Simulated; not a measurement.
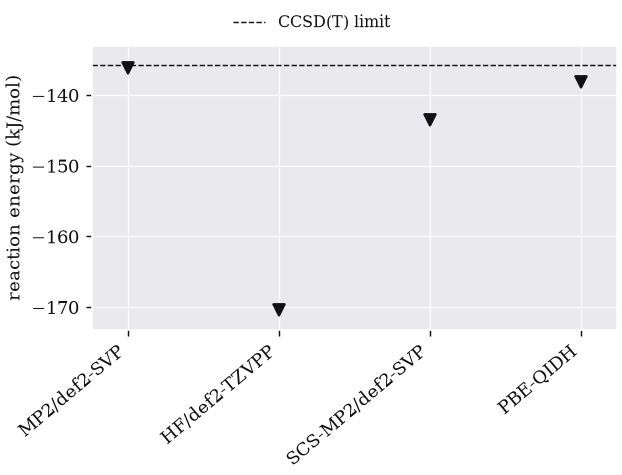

Electronic reaction energy of C₂H₇BrSi (C[SiH2]CBr) + HF (F) → CH₅FSi (C[SiH2]F) + CH₃Br (CBr) (SMILES in brackets) at several levels (functionals in def2-TZVPP unless a basis is named), isolated molecules at PBE0-D4 triple-zeta geometries, minima by their frequencies, no zero-point or thermal terms. The line is frozen-core CCSD(T) at the basis limit (MP2 extrapolated from triple and quadruple zeta, plus CCSD(T) less MP2 in a smaller set). PBE-QIDH holds a correlation term that converges slowly with the basis, so part of the distance to the limit is basis error. No dispersion term is added to PBE-QIDH. The distance of MP2/def2-SVP and SCS-MP2/def2-SVP to the limit includes basis error.

**What range do the values span, the line included?**

From −170.5 kJ/mol (HF/def2-TZVPP) to −135.8 kJ/mol (CCSD(T) limit).

**Give the values.**

```tsv
level	kJ/mol	less CCSD(T) limit
MP2/def2-SVP	−136.2	−0.4
HF/def2-TZVPP	−170.5	−34.7
SCS-MP2/def2-SVP	−143.6	−7.8
PBE-QIDH	−138.1	−2.4
CCSD(T) limit	−135.8	0.0
```

Note: no scalar relativity up to krypton; outer-core shells are correlated without core-valence functions, which makes the correlated values less sure; one conformer of each flexible molecule.
